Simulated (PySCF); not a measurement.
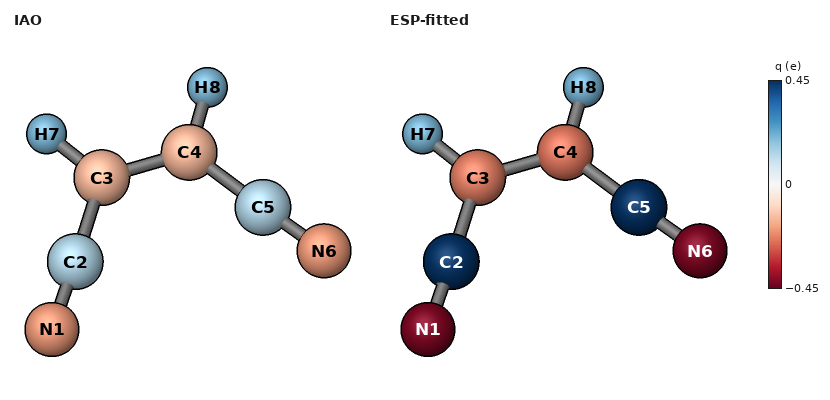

Atomic charges of one calculation by 2 schemes, on one colour scale. The computed structure is the end point of a GFN2-xTB optimisation. No frequency run is at hand to confirm it as a minimum. Level of theory: PBE0/pcSseg-1 (PySCF 2.14.0).

### Which scheme gives the most polar picture (largest mean size of the charges)?

The ESP-fitted charges are the largest in size here.

### On which atom do the schemes disagree most?

On C2 (from 0.14 to 0.44 e); C5 (from 0.14 to 0.45 e).

List the charges (e), one line for each set of equivalent atoms.

| atom | IAO | ESP-fitted |
| --- | --- | --- |
| N1, N6 | −0.19 | −0.42 |
| C2, C5 | 0.14 | 0.44 |
| C3, C4 | −0.15 | −0.23 |
| H7, H8 | 0.20 | 0.21 |

Time and hardware: the PBE0/pcSseg-1 NMR shielding run behind this (8 atoms in its input) took 7.3 s of wall time on one thread of Intel Xeon at 2.3 GHz, with a peak memory of 0.54 GiB. The host was shared with other jobs.
